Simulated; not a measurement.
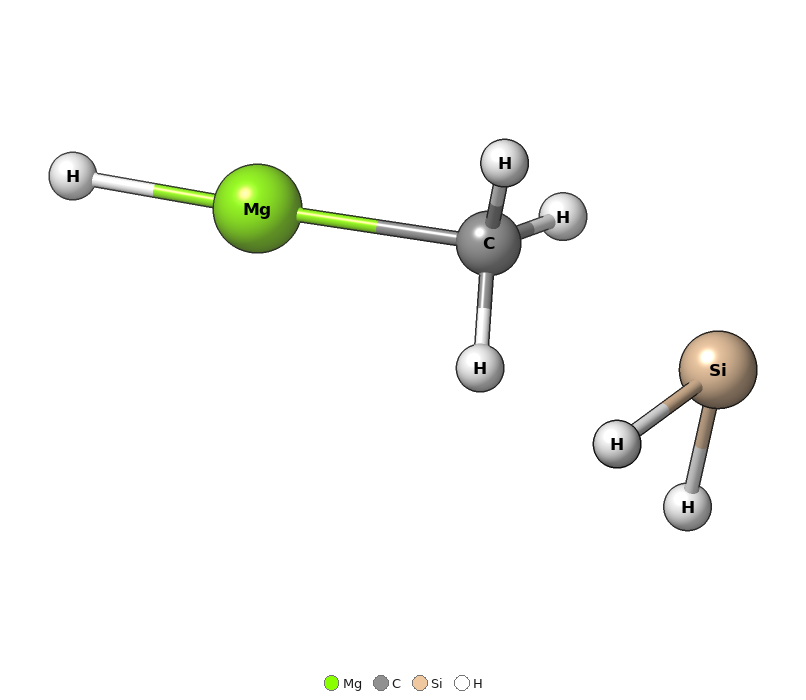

The geometry was computed by an optimisation with PBE0-D4/def2-TZVP. No frequency run is at hand to confirm it as a minimum. Properties computed with RKS PBE0-D4/def2-TZVPP.

Q: Give the dispersion correction at this level.

A: −13.6 kJ/mol.

Q: What is the HOMO energy (Kohn–Sham orbital)?

A: −5.51 eV.

Q: What is the LUMO energy (Kohn–Sham orbital)?

A: −1.37 eV.

Time and hardware: the PBE0-D4/def2-TZVPP run behind this (9 atoms in its input) needed 3.1 s of wall time on 2 threads of Arm Neoverse V1. The host was shared, and the program was a development build.
